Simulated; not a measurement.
# Does disorder add resistance in series? W(100) layers with 75 % Al

Two lengths of the disordered region are known. What area resistance does the third give?

How it was computed: unnamed code, plane waves with PAW datasets at their recommended cutoffs (420 eV for most), Fermi-Dirac smearing; ballistic transmission by layer matching. The area resistance is RA = A (h/2e²)(1/T − 1/N), with T the zone-mean transmission per spin and N the lead's channels, both averaged over a few energies near the Fermi level; for magnets each spin is taken apart, with h/e², and the two conduct in parallel. Lateral cell 2x2, PBE, a fresh random draw for each length.

Results; the value marked ? is to be predicted:

```
length (Å)  channels N  RA (fΩ m²)
      6.33       5.115        3.91
      12.7       5.115        5.09
      19.0       5.135           ?
```

Worked fit:

Ohm's law makes RA linear in the length: the slope is (5.09 − 3.91)/(12.7 − 6.33) = 0.186 fΩ m² per Å, or 186 µΩ cm. Then 5.09 + 0.186 × 6.33. Predicted: 6.27 fΩ m².

Check against the run:

7.90 fΩ m², so the prediction is 21 % too low. The three lengths together give 315 µΩ cm. Single draws scatter; these runs don't part the causes of the miss, and leave the question open.

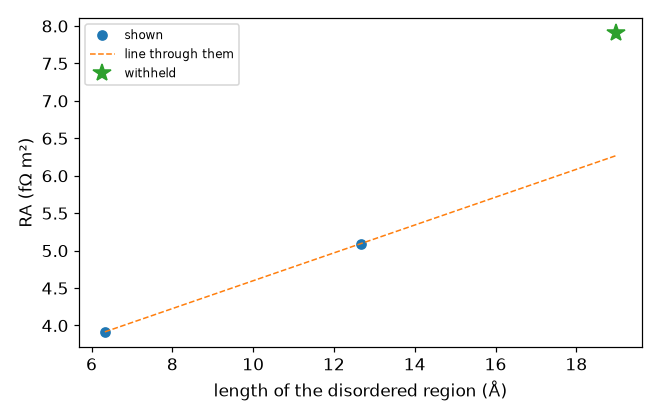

Area resistance against length.

Caveats: The scatterers repeat sideways with the small cell. The slope is a raw one; a model of isotropic scattering puts it 1.00 times the bulk value over these lengths. Atoms sit unrelaxed on the host's lattice, and the pair may not mix at random in practice. Spin-orbit coupling is left out, which matters for W.

Measured cost of this study's runs, whether or not they are used above (SCF and transmission, PBE, k-mesh 4×4×1, cutoff 420 eV), all on 4 threads of Arm Neoverse V2, shared host:

| formula | atoms | wall time |
| --- | --- | --- |
| Al3W11 | 56 | 7.5 min |
| AlW2 | 72 | 18 min |
| Al9W13 | 88 | 19 min |

[Logs are printed without paths, hosts, clocks, repeated set-up lines and the standing remarks that a program may print on its own settings, such as how far it seeks lower states.]
